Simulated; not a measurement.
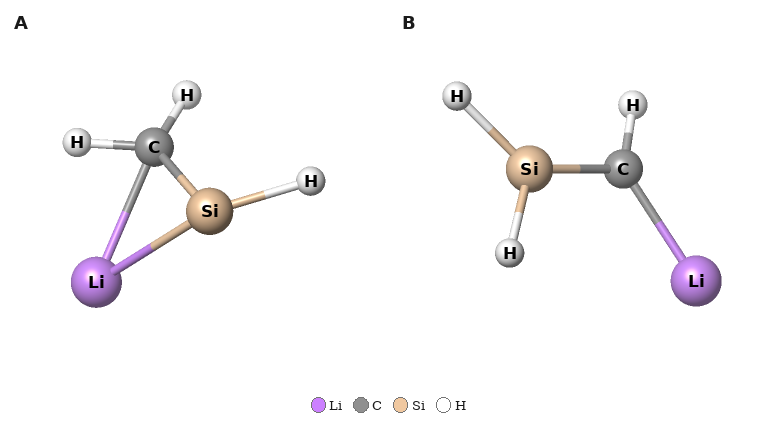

2 stationary structures of one formula. Geometries: PBE0-D4/def2-TZVP. Electronic energies: RHF-CCSD(T) (frozen core)/def2-TZVPP, without zero-point energy. No frequency run is at hand to confirm each as a minimum.

> Rank them by energy, lowest first.

A is lowest (C1); B lies 56.3 kJ/mol above it (Cs).

Give E(B) − E(A) in kJ/mol at these levels too: B3LYP-D4/def2-TZVPP; PBE0-D4/def2-TZVP; RHF-CCSD(T) (frozen core)/def2-TZVPP; PBE-D4/def2-TZVPP; ωB97M-V/def2-TZVPP; PBE0-D4/def2-TZVPP; r2SCAN-D4/def2-TZVPP.

| level | E(B) − E(A) (kJ/mol) |
| --- | --- |
| B3LYP-D4/def2-TZVPP | +55.7 |
| PBE0-D4/def2-TZVP | +61.8 |
| RHF-CCSD(T) (frozen core)/def2-TZVPP | +56.3 |
| PBE-D4/def2-TZVPP | +61.7 |
| ωB97M-V/def2-TZVPP | +61.5 |
| PBE0-D4/def2-TZVPP | +63.1 |
| r2SCAN-D4/def2-TZVPP | +56.3 |

Cost: 14 timed runs behind this (inputs of 6 atoms) took 0.9 to 13 s of wall time each (median 1.9 s), on 2 threads of Arm Neoverse V2. The hosts were shared with other jobs. The program was a development build.
